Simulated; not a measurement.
# LiHf2O2: what a guessed cell relaxes into

The task: take a trial cell of LiHf2O2 to zero force and stress.

Method: DFT PBE, scalar-relativistic, plane waves, PAW.

### Step 1. The starting structure

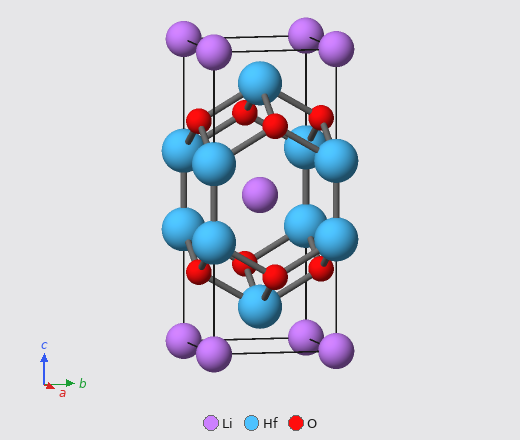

Start, viewed slightly off an axis; lithium purple, hafnium blue, oxygen red. Atoms on the faces are drawn again on the opposite ones. The cell drawn here is the conventional one.

Coordinates:

```cif
data_structure
_symmetry_space_group_name_H-M 'I4/mmm'
_symmetry_Int_Tables_number 139
_cell_length_a 3.8571
_cell_length_b 3.8571
_cell_length_c 9.3041
_cell_angle_alpha 90.000
_cell_angle_beta 90.000
_cell_angle_gamma 90.000
_cell_volume 138.42
loop_
_atom_site_label
_atom_site_type_symbol
_atom_site_symmetry_multiplicity
_atom_site_Wyckoff_symbol
_atom_site_fract_x
_atom_site_fract_y
_atom_site_fract_z
_atom_site_occupancy
Li1 Li 2 a 0.00000 0.00000 0.00000 1
Hf1 Hf 4 e 0.00000 0.00000 0.37000 1
O1 O 4 d 0.00000 0.50000 0.25000 1
```

The cell is invented: species swapped into a database cell of YSi2Ni2 (I4/mmm, No. 139), with Li on the Y sites, Hf on the Si sites and O on the Ni sites. Its size is a rough estimate.

### Step 2. The guess as it stands, on a coarse mesh

Input file input.yaml:

```yaml
crystal:
  lattice:
    - [-1.92853762, 1.92853762, 4.65206722]
    - [1.92853762, -1.92853762, 4.65206722]
    - [1.92853762, 1.92853762, -4.65206722]
  atoms:
    - { symbol: Li, position: [0.0, 0.0, 0.0] }
    - { symbol: Hf, position: [0.37, 0.37, 0.0] }
    - { symbol: Hf, position: [0.63, 0.63, 0.0] }
    - { symbol: O, position: [0.75, 0.25, 0.5] }
    - { symbol: O, position: [0.25, 0.75, 0.5] }
basis:
  ecutwfc: 420
kpoints:
  mp_grid: { grid: [6, 6, 6] }
hamiltonian:
  xc: pbe
scf:
  occupations: { method: gaussian, width: 0.1 }
  lower_state_search: "off"
output:
  forces: true
  stress: true
  eigenvalues: true
```

Started as:

```sh
$ dft run input.yaml --threads 1 --pin off --max-ram 2560MiB --backend cpu --events-out ev --progress --plain --runs-dir out
```

What it wrote, cut to the lines that bear on the results:

```text
[...]
SCF converged after 10 iterations
Free energy (F): -32784.211267 eV
[...]
E sigma→0 (E₀):  -32784.197560 eV
Entropy (-TS):   -0.027414 eV (-5.483 meV/atom)
Fermi energy:    15.730431 eV
[...]
--- Forces (eV/Å), atoms counted from 1 ---
  atom   1  Li    -0.00000000     0.00000000     0.00000000
  atom   2  Hf     0.00000000    -0.00000000    -8.57921247
  atom   3  Hf     0.00000000    -0.00000000     8.57921247
  atom   4  O      0.00000000    -0.00000000     0.00000000
  atom   5  O      0.00000000    -0.00000000     0.00000000
[...]
--- Stress (GPa, compression-positive) ---
       -4.024632       0.000000       0.000000
        0.000000      -4.024632       0.000000
        0.000000       0.000000      36.724870
  P = ⅓ Tr σ = 9.5585 GPa (95.585 kbar)
--- Band table (eV; the first three rows and the last of 30) ---
[...]
```

It took 6.1 s on 1 thread of Arm Neoverse V2, shared host; peak memory 0.39 GiB.

From the probe: pressure 9.6 GPa, largest force 8.58 eV/Å, gap on this mesh none (metal). A guess like this is first relaxed loosely on the coarse mesh.

(Continued in part 2 of 3.)
